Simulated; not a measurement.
**Single-point calculation, with input and output: CmIr2 (part 2 of 2)**

CmIr2 (6 atoms in the cell); DFT r2SCAN, scalar-relativistic, plane waves, PAW, spin-polarised; cutoff 500 eV, 8×8×8 k-mesh, Gaussian smearing of 0.05 eV, collinear spins.

Geometry of the input (Å; fractional positions):
```
0.0000  3.8130  3.8130
3.8130  0.0000  3.8130
3.8130  3.8130  0.0000
Cm 0.7500  0.7500  0.7500
Cm 0.5000  0.5000  0.5000
Ir 0.1250  0.1250  0.1250
Ir 0.6250  0.1250  0.1250
Ir 0.1250  0.6250  0.1250
Ir 0.1250  0.1250  0.6250
```

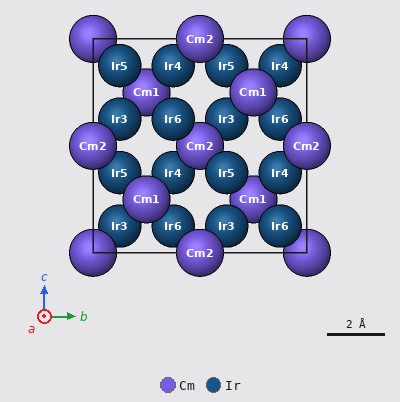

The structure (spheres-only view of the cell 4 times as large as that of the calculation, set on its symmetry axes, along the a axis; atoms are numbered from 1 in the order of the input). An atom can appear more than once, as a periodic image.

### The program's output, continued
```
SCF iter   1: F=—  HF=-80200.380694 eV  |F-HF|=—  |Δ(HF+E_count)|=         —  Δρ=5.05e-2 (↑5.05e-2 ↓4.25e-2)  dr2=1.81e1  dr2_τ=1.92e-1  dr2_m=4.84e-2  M=13.799 μB ∫|m|=14.580 μB  β_m=1.00  ethr=3.10e-3  ⟨swp⟩=4.8  Hψ=12080  notcnv=0  defer=6
Mixer restart at iter 1: flushing history
preconditioner: auto → Kerker (q_TF=auto, 2.699 Å⁻¹)  [metal: Δε(μ)=0.008 eV  Ē_g=9.344 eV  σ=0.050 eV  W_gap=0.09  n_scr=26 (ndim 8)  ℏωp=29.1 eV  f_vac=0.000  D(μ)=7.25/eV (n_scr^D=64)]
spin=Collinear: Kerker preconditioning applied to the charge; magnetization (m = ρ↑ − ρ↓) channel mixes plain (no charge-response kernel on spin).
SCF iter   2: F=—  HF=-80198.411557 eV  |F-HF|=—  |Δ(HF+E_count)|=    1.97e0  Δρ=2.04e-2 (↑1.96e-2 ↓2.04e-2)  dr2=2.44e0  dr2_τ=7.48e-2  dr2_m=2.12e-3  M=13.930 μB ∫|m|=14.573 μB  β_m=1.00  ethr=3.10e-3  ⟨swp⟩=2.3  Hψ=7010  notcnv=0  defer=362  κ⁻¹=1.0e0(r=1)
SCF iter   3: F=—  HF=-80198.238946 eV  |F-HF|=—  |Δ(HF+E_count)|=   1.73e-1  Δρ=9.07e-3 (↑9.07e-3 ↓8.96e-3)  dr2=2.73e-1  dr2_τ=2.79e-3  dr2_m=3.31e-4  M=14.018 μB ∫|m|=14.533 μB  β_m=1.00  ethr=2.34e-3  ⟨swp⟩=2.3  Hψ=5230  notcnv=0  defer=370  κ⁻¹=3.3e-2(r=2)
SCF iter   4: F=—  HF=-80198.247852 eV  |F-HF|=—  |Δ(HF+E_count)|=   8.91e-3  Δρ=5.50e-3 (↑5.47e-3 ↓5.50e-3)  dr2=7.03e-2  dr2_τ=1.04e-3  dr2_m=1.62e-4  M=14.055 μB ∫|m|=14.505 μB  β_m=1.00  ethr=2.63e-4  ⟨swp⟩=2.5  Hψ=5777  notcnv=0  defer=373  κ⁻¹=1.1e-3(r=3)
SCF iter   5: F=—  HF=-80198.294815 eV  |F-HF|=—  |Δ(HF+E_count)|=   4.70e-2  Δρ=1.96e-3 (↑1.50e-3 ↓1.96e-3)  dr2=2.08e-2  dr2_τ=2.45e-4  dr2_m=2.02e-4  M=14.065 μB ∫|m|=14.503 μB  β_m=1.00  ethr=6.76e-5  ⟨swp⟩=2.0  Hψ=6689  notcnv=0  defer=370  κ⁻¹=2.2e-4(r=4)
SCF iter   6: F=—  HF=-80198.297957 eV  |F-HF|=—  |Δ(HF+E_count)|=   3.14e-3  Δρ=1.04e-3 (↑1.04e-3 ↓1.03e-3)  dr2=5.29e-3  dr2_τ=4.26e-5  dr2_m=9.81e-5  M=14.063 μB ∫|m|=14.543 μB  β_m=1.00  ethr=2.00e-5  ⟨swp⟩=2.4  Hψ=5925  notcnv=0  defer=369  κ⁻¹=3.0e-5(r=5)
SCF iter   7: F=—  HF=-80198.299258 eV  |F-HF|=—  |Δ(HF+E_count)|=   1.30e-3  Δρ=6.35e-4 (↑6.35e-4 ↓6.22e-4)  dr2=2.56e-3  dr2_τ=1.59e-5  dr2_m=1.04e-5  M=14.063 μB ∫|m|=14.594 μB  β_m=1.00  ethr=5.09e-6  ⟨swp⟩=2.1  Hψ=6420  notcnv=0  defer=369  κ⁻¹=1.2e-5(r=6)
SCF iter   8: F=—  HF=-80198.299077 eV  |F-HF|=—  |Δ(HF+E_count)|=   1.81e-4  Δρ=2.70e-4 (↑2.57e-4 ↓2.70e-4)  dr2=2.17e-4  dr2_τ=5.83e-6  dr2_m=3.58e-5  M=14.060 μB ∫|m|=14.631 μB  β_m=1.00  ethr=2.46e-6  ⟨swp⟩=2.0  Hψ=6471  notcnv=0  defer=369  κ⁻¹=7.6e-6(r=7)
SCF iter   9: F=—  HF=-80198.299143 eV  |F-HF|=—  |Δ(HF+E_count)|=   6.66e-5  Δρ=2.16e-4 (↑2.16e-4 ↓1.62e-4)  dr2=5.24e-5  dr2_τ=1.83e-6  dr2_m=6.61e-6  M=14.059 μB ∫|m|=14.620 μB  β_m=1.00  ethr=2.08e-7  ⟨swp⟩=2.0  Hψ=6257  notcnv=0  defer=366  κ⁻¹=1.3e-6(r=8)
SCF iter  10: F=—  HF=-80198.299275 eV  |F-HF|=—  |Δ(HF+E_count)|=   1.31e-4  Δρ=1.18e-4 (↑1.18e-4 ↓1.13e-4)  dr2=2.60e-5  dr2_τ=5.50e-7  dr2_m=1.12e-6  M=14.060 μB ∫|m|=14.615 μB  β_m=1.00  ethr=5.03e-8  ⟨swp⟩=2.2  Hψ=5754  notcnv=0  defer=366  κ⁻¹=1.7e-6(r=8)
SCF iter  11: F=—  HF=-80198.299361 eV  |F-HF|=—  |Δ(HF+E_count)|=   8.63e-5  Δρ=4.56e-5 (↑4.56e-5 ↓3.29e-5)  dr2=4.02e-6  dr2_τ=6.11e-8  dr2_m=5.17e-7  M=14.059 μB ∫|m|=14.608 μB  β_m=1.00  ethr=2.50e-8  ⟨swp⟩=2.0  Hψ=6950  notcnv=0  defer=366  κ⁻¹=2.4e-6(r=8)
SCF iter  12: F=—  HF=-80198.299366 eV  |F-HF|=—  |Δ(HF+E_count)|=   4.53e-6  Δρ=2.56e-5 (↑2.56e-5 ↓2.33e-5)  dr2=2.01e-6  dr2_τ=3.07e-8  dr2_m=1.90e-7  M=14.059 μB ∫|m|=14.606 μB  β_m=1.00  ethr=3.86e-9  ⟨swp⟩=2.0  Hψ=5959  notcnv=0  defer=366  κ⁻¹=2.5e-6(r=8)
SCF iter  13: F=—  HF=-80198.299367 eV  |F-HF|=—  |Δ(HF+E_count)|=   1.60e-6  Δρ=9.13e-6 (↑7.87e-6 ↓9.13e-6)  dr2=1.55e-7  dr2_τ=3.39e-9  dr2_m=1.68e-8  M=14.059 μB ∫|m|=14.604 μB  β_m=1.00  ethr=1.94e-9  ⟨swp⟩=2.0  Hψ=6546  notcnv=0  defer=366  κ⁻¹=2.2e-6(r=8)
SCF iter  14: F=—  HF=-80198.299368 eV  |F-HF|=—  |Δ(HF+E_count)|=   2.98e-7  Δρ=6.95e-6 (↑6.95e-6 ↓6.33e-6)  dr2=1.19e-7  dr2_τ=1.90e-9  dr2_m=3.49e-9  M=14.059 μB ∫|m|=14.604 μB  β_m=1.00  ethr=1.49e-10  ⟨swp⟩=2.5  Hψ=7058  notcnv=0  defer=366  κ⁻¹=5.0e-6(r=8)
SCF iter  15: F=-80198.299368 eV  HF=-80198.299368 eV  |F-HF|=5.38e-10  |Δ(HF+E_count)|=   1.69e-9  Δρ=3.73e-6 (↑3.65e-6 ↓3.73e-6)  dr2=3.79e-8  dr2_τ=6.96e-10  dr2_m=2.19e-9  M=14.059 μB ∫|m|=14.604 μB  ethr=9.62e-11  ⟨swp⟩=13.0  Hψ=23065  notcnv=0
SCF 1 converged in 15 iterations: F = -80198.299368 eV  dr2 = 3.79e-8
  greatest PAW one-centre occupation: 1.001 electrons in one spin orbital (limit 2), on the Ir atom at site 2 (counted from 0), in its partial waves of l = 1
this state was not tested for a lower state beside it, because the mixer in use, unlike msr1, does not test its closes by its own steps (another_mixer; see scf.mixing.algorithm and scf.lower_state_search)
SCF converged after 15 iterations
Magnetization: 14.0595 μB (59.0297 up, 44.9703 down)
Absolute magnetization: 14.6046 μB (∫|ρ↑−ρ↓|, with the PAW one-centre terms)
Spin contamination: 0.1787 ħ² per cell (⟨S²⟩ above its minimum at these occupations)
Per-site moments (μB) at R_I (Å): [(6.881323615908272, 1.304142653328373), (6.881323615908271, 1.304142653328373), (-0.06593525075654984, 1.1121765916780626), (-0.06593525075655082, 1.1121765916780626), (-0.06593525075655142, 1.1121765916780626), (-0.06593525075655417, 1.1121765916780626)]
Free energy (F): -80198.299368 eV
Harris-Foulkes:  -80198.299368 eV  (|F-HF|=5.38e-10)
Internal energy: -80198.297069 eV  (E = F + TS)
E sigma→0 (E₀):  -80198.298218 eV
Entropy (-TS):   -0.002299 eV (-0.383 meV/atom)
Fermi energy:    21.116588 eV
--- Per-component energies (eV) ---
  E_band       = -388.160448
  E_kinetic    = 3209.378962
  E_local      = -8132.069139  (includes V_loc(G=0)·N_el)
  E_nonlocal   = 1858.225544
  E_hartree    = 3122.593912
  E_xc         = -1354.662021
  E_vxc        = -1755.257444  (∫ρ·V_xc dr)
  E_paw        = -64840.798680  (= ΣΔE_a)
  E_vpaw       = -1922.336138  (= ΣTr[D̂ρ^β])
  E_aug_tail   = -0.000052  (compensation charges beyond the density's cutoff)
  E_vtau       = 108.709635  (kinetic-family band-sum trace: ∫τ·v_τ [+ j·A + Jᵃ·Aᵃ] dr)
  E_ewald      = -14061.315357
  E_core_change = 0.349762  (= ΣΔE_core)
  E_smearing   = -0.002299  (= −TS)
  E_closure    = 0.000000  (closes the sum)
  Σ components = -80198.299368   (vs F -80198.299368, Δ=0.00e0)
--- Forces (eV/Å), atoms counted from 1 ---
  atom   1  Cm     0.00000000     0.00000000    -0.00000000
  atom   2  Cm     0.00000000     0.00000000    -0.00000000
  atom   3  Ir     0.00000000    -0.00000000     0.00000000
  atom   4  Ir     0.00000000    -0.00000000     0.00000000
  atom   5  Ir     0.00000000    -0.00000000    -0.00000000
  atom   6  Ir     0.00000000     0.00000000     0.00000000
  max |Σ_I F_I| component: 1.73e-18 eV/Å
--- Stress (GPa, compression-positive) ---
       -2.768312      -0.000000       0.000000
        0.000000      -2.768312      -0.000000
        0.000000      -0.000000      -2.768312
  P = ⅓ Tr σ = -2.7683 GPa (-27.683 kbar)
--- Band table (eV; the first three rows and the last of 58) ---
  k-point 0 ↑: bands = ["-72.6975", "-72.6418", "-72.6418", "-72.6418", "-32.0327", "-31.9323", "-29.5965", "-29.1285", "-29.1285", "-29.1285", "-28.9457", "-28.9457", "-28.7196", "-28.7196", "-28.7196", "-28.6798", "-28.6798", "-28.6798", "-1.6887", "-1.6887", "-1.6887", "-1.0768", "-1.0768", "-1.0768", "11.8868", "14.5325", "15.1433", "15.1433", "15.1433", "16.7788", "16.7788", "17.3161", "17.3161", "17.3161", "17.6847", "17.7531", "17.7531", "17.7531", "17.9324", "17.9324", "17.9324", "18.0392", "18.0392", "18.0392", "18.0649", "18.0649", "18.0649", "18.0827", "19.9697", "19.9697", "20.2283", "20.2283", "20.2283", "20.4705", "20.4705", "20.5899", "20.5899", "20.5899", "21.3100", "21.3100", "21.3100", "22.3236", "23.4400", "23.4400", "23.4400", "24.2223", "24.2223", "24.2223", "28.0489", "28.0489", "28.6669"]
  k-point 1 ↑: bands = ["-72.6960", "-72.6434", "-72.6418", "-72.6418", "-32.0303", "-31.9352", "-29.5784", "-29.1265", "-29.1207", "-29.1207", "-28.9415", "-28.9415", "-28.7410", "-28.7240", "-28.7240", "-28.6880", "-28.6880", "-28.6798", "-1.6960", "-1.6960", "-1.6826", "-1.0903", "-1.0676", "-1.0676", "12.0863", "14.6662", "15.2269", "15.2318", "15.2318", "16.8058", "16.8058", "17.1110", "17.2631", "17.2631", "17.6813", "17.7261", "17.8123", "17.8123", "17.8853", "17.9303", "17.9303", "18.0016", "18.0016", "18.0513", "18.0806", "18.1150", "18.1150", "18.1255", "19.6388", "19.6388", "19.9839", "20.1511", "20.1511", "20.4453", "20.4453", "20.5940", "20.7814", "20.7814", "21.0131", "21.4542", "21.4542", "21.6944", "23.4373", "23.4373", "23.4400", "24.1381", "24.1381", "24.8008", "27.8512", "27.8512", "28.9580"]
  k-point 2 ↑: bands = ["-72.6917", "-72.6477", "-72.6418", "-72.6418", "-32.0236", "-31.9429", "-29.5312", "-29.1200", "-29.1016", "-29.1016", "-28.9267", "-28.9267", "-28.7979", "-28.7471", "-28.7471", "-28.7002", "-28.7002", "-28.6798", "-1.7123", "-1.7123", "-1.6814", "-1.1065", "-1.0463", "-1.0463", "12.6299", "14.9475", "15.4549", "15.4549", "15.5345", "16.6821", "16.8744", "16.8744", "17.2371", "17.2371", "17.6565", "17.6692", "17.7911", "17.8085", "17.8085", "17.9744", "17.9744", "18.0434", "18.0560", "18.0560", "18.1103", "18.1409", "18.1677", "18.1677", "19.2744", "19.2986", "19.2986", "19.5140", "19.5140", "19.9126", "20.5114", "20.5114", "20.6037", "20.8351", "20.8351", "21.5229", "22.0593", "22.0593", "23.1326", "23.1326", "23.4398", "24.2027", "24.2027", "25.3496", "27.5555", "27.5555", "28.7133"]
  k-point 28 ↓: bands = ["-72.7075", "-72.7075", "-72.6797", "-72.6797", "-29.3268", "-29.3268", "-29.0563", "-29.0563", "-28.9635", "-28.9635", "-28.9165", "-28.9165", "-28.8112", "-28.8112", "-28.7993", "-28.7993", "-27.4509", "-27.4509", "1.0603", "1.0603", "1.5782", "1.5782", "2.1172", "2.1172", "15.0558", "15.0558", "16.4675", "16.4675", "16.8644", "16.8644", "17.0483", "17.0483", "17.7432", "17.7432", "17.9340", "17.9340", "18.4517", "18.4517", "18.5334", "18.5334", "19.7535", "19.7535", "19.7670", "19.7670", "21.0342", "21.0342", "22.1683", "22.1683", "22.9387", "22.9387", "22.9506", "22.9506", "23.2279", "23.2279", "23.3461", "23.3461", "23.4639", "23.4639", "23.4680", "23.4680", "23.5537", "23.5537", "24.9507", "24.9507", "25.2618", "25.2618", "26.8270", "26.8270", "27.9296", "27.9296", "28.3873"]
--- Löwdin populations: 6 sites ---
  site symbol       q [e]    m [muB]
     0     Cm     18.1693     7.1981
     1     Cm     18.1693     7.1981
     2     Ir     16.7673    -0.0876
     3     Ir     16.7673    -0.0876
     4     Ir     16.7673    -0.0876
     5     Ir     16.7673    -0.0876
  spilling = 0.005693 (of n_electrons = 104.000000)
--- Occupation matrices: 2 shells (Löwdin-built; ε = 2.00e-2, provisional) ---
  Cm0 f_5F: site group Td (-43m)
  Cm0 f_5F up     Tr n = 6.9525  λ = 0.991 0.993 0.993 0.993 0.994 0.994 0.994  [7× z3 0.14 (T1 0.43) T1(0.43)]
  Cm0 f_5F dn     Tr n = 0.1899  λ = 0.012 0.029 0.029 0.029 0.030 0.030 0.030  [7× z3 0.14 (T1 0.43) T1(0.43)]
  Cm1 f_5F: site group Td (-43m)
  Cm1 f_5F up     Tr n = 6.9525  λ = 0.991 0.993 0.993 0.993 0.994 0.994 0.994  [7× z3 0.14 (T1 0.43) T1(0.43)]
  Cm1 f_5F dn     Tr n = 0.1899  λ = 0.012 0.029 0.029 0.029 0.030 0.030 0.030  [7× z3 0.14 (T1 0.43) T1(0.43)]
  Tr n, λ and their labels are of the run-group-symmetrised matrices; stabiliser: 48 of 96 elements of G0×{1,Θ} (closed), max defect 4.4e-15 at τ = 4.2e-3
```

### File populations.tsv
```
# site	symbol	l	j	q_up	q_dn
# orbitals = lowdin
# n_electrons = 104.000000
# spilling = 0.005693
# projection_atom_Cm: [Xe 4f14 5d10] 5f7 6s2 6p6 6d1 7s2
0	Cm	0_6S	-	0.971666	0.973626
0	Cm	0_7S	-	0.351033	0.287770
0	Cm	1_6P	-	2.975234	2.957864
0	Cm	2_6D	-	1.433294	1.076393
0	Cm	3_5F	-	6.952498	0.189930
1	Cm	0_6S	-	0.971666	0.973626
1	Cm	0_7S	-	0.351033	0.287770
1	Cm	1_6P	-	2.975234	2.957864
1	Cm	2_6D	-	1.433294	1.076393
1	Cm	3_5F	-	6.952498	0.189930
2	Ir	0_5S	-	0.989155	0.988563
2	Ir	0_6S	-	0.425319	0.440544
2	Ir	1_5P	-	2.994141	2.992146
2	Ir	2_5D	-	3.931235	4.006229
3	Ir	0_5S	-	0.989155	0.988563
3	Ir	0_6S	-	0.425319	0.440544
3	Ir	1_5P	-	2.994141	2.992146
3	Ir	2_5D	-	3.931235	4.006229
4	Ir	0_5S	-	0.989155	0.988563
4	Ir	0_6S	-	0.425319	0.440544
4	Ir	1_5P	-	2.994141	2.992146
4	Ir	2_5D	-	3.931235	4.006229
5	Ir	0_5S	-	0.989155	0.988563
5	Ir	0_6S	-	0.425319	0.440544
5	Ir	1_5P	-	2.994141	2.992146
5	Ir	2_5D	-	3.931235	4.006229
```

### Summary

- outcome: converged
- space group (tolerance 0.01 Å): Fd-3m (227)
- electrons treated: 104
- free energy: −80198.2994 eV
- Fermi energy: 21.117 eV
- gap on the k-point mesh: none (metallic)
- net moment of the cell: 14.06 μB
- integrated absolute moment: 14.60 μB
- pressure: −2.77 GPa
- largest force (length of the vector): under 0.001 eV/Å
- hardware: 4 threads of Arm Neoverse V2, 24 GiB of memory available, shared host
- wall time: 27 s (CPU time 1.7 min)
- peak memory: 1.1 GiB

### Notes

The electronic state found may not be the lowest one. The program warns: no lower state was ruled out. Spin–orbit coupling is left out, which matters for Cm and Ir.
